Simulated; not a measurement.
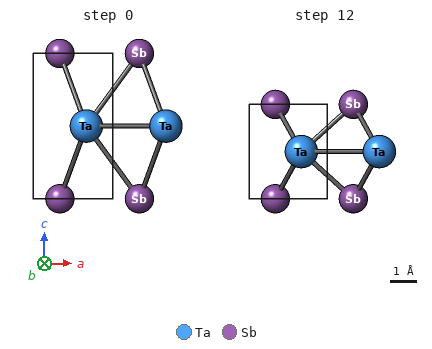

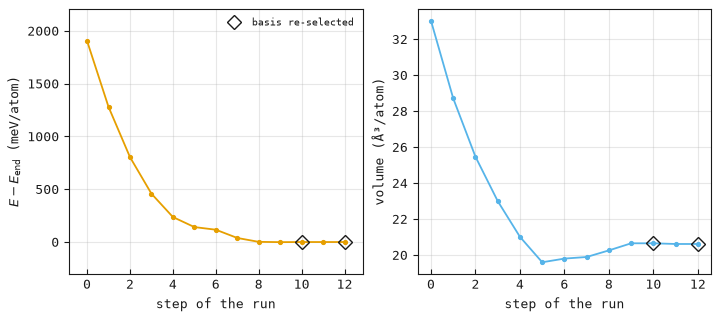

First and last geometry of a relaxation of crystalline TaSb (a generated structure, set up in P-6m2) (coarse preliminary run), with the history of the run. The picture is a ball-and-stick view of the cell of the calculation, repeated 2 × 1 × 1 with one cell outlined, seen along the b axis.

These are results of an electronic-structure code, DFT PBEsol, scalar-relativistic, plane waves, PAW, not measurements.

Input
```yaml
crystal:
  lattice:
    - [3.6393924269, 0.0, 0.0]
    - [-1.8196962135, 3.1518062961, 0.0]
    - [0.0, 0.0, 5.7577799353]
  atoms:
    - { symbol: Ta, position: [0.6666666667, 0.3333333333, 0.5] }
    - { symbol: Sb, position: [0.3333333333, 0.6666666667, 0.0] }
basis:
  ecutwfc: 420
kpoints:
  mp_grid: { grid: [6, 6, 4] }
hamiltonian:
  xc: pbesol
scf:
  occupations: { method: gaussian, width: 0.1 }
output:
  forces: true
  stress: true
  eigenvalues: true
relax:
  adjacent_minimum: "off"
  f_tol: 0.05
  max_steps: 80
  cell: { stress_tol: 0.5 }
```

Question: Read the history and describe the run.

Answer: It converged. No atom moves by more than 0.005 Å relative to the cell. Cell: a = b 3.639 → 3.569 Å (−1.9 %), c 5.758 → 3.738 Å (−35.1 %). Volume −37.6 %. Near-neighbour distances that change, for instance: Ta1–Sb2 3.564 → 2.782 Å, Ta1–Ta1 3.639 → 3.569 Å. Bond angles that change, for instance: Ta1–Sb2–Ta1 107.8° → 84.4°, Ta1–Sb2–Ta1 61.4° → 79.8°, Ta1–Sb2–Ta1 145.7° → 136.5°. The space group stays P-6m2 (No. 187). Over 10 accepted moves (12 points after the start) the energy falls by 1905 meV per atom. All forces vanish by symmetry, so only the cell relaxes. Pressure: −22.71 GPa at the start and −0.01 GPa at the end. The SCF was repeated twice at an unchanged geometry on a basis and grid sized afresh for the cell, which shifted the energy by 1.0 meV per atom at most. The run took roughly 30 core-seconds on a shared host.
